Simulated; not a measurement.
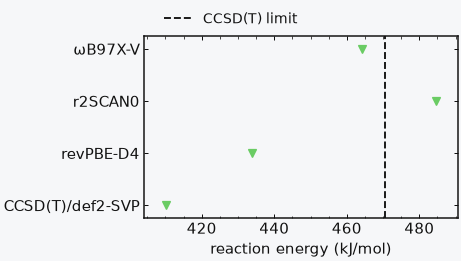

Electronic reaction energy of SiN₃H₇ (N[SiH](N)N) → N₂H₄ (NN) + SiNH₃ (N[SiH]) [singlet] (SMILES in brackets) at several levels (functionals in def2-TZVPP unless a basis is named), isolated molecules at PBE0-D4 triple-zeta geometries, minima by their frequencies, no zero-point or thermal terms. The line is frozen-core CCSD(T) at the basis limit (MP2 extrapolated from triple and quadruple zeta, plus CCSD(T) less MP2 in a smaller set). No dispersion term is added to r2SCAN0. The distance of CCSD(T)/def2-SVP to the limit includes basis error. The limit lies 10.5 kJ/mol from CCSD(T)/def2-TZVPP, so the line itself is uncertain by a part of that.

Q: Which level comes closest to the line (CCSD(T) limit), and which misses most?

A: Closest ωB97X-V (464.2 kJ/mol), against 470.6 kJ/mol; farthest CCSD(T)/def2-SVP (410.1 kJ/mol).

Q: Give the values.

A:
| level | kJ/mol | less CCSD(T) limit |
| --- | --- | --- |
| ωB97X-V | 464.2 | −6.4 |
| r2SCAN0 | 484.6 | 13.9 |
| revPBE-D4 | 433.8 | −36.8 |
| CCSD(T)/def2-SVP | 410.1 | −60.6 |
| CCSD(T) limit | 470.6 | 0.0 |
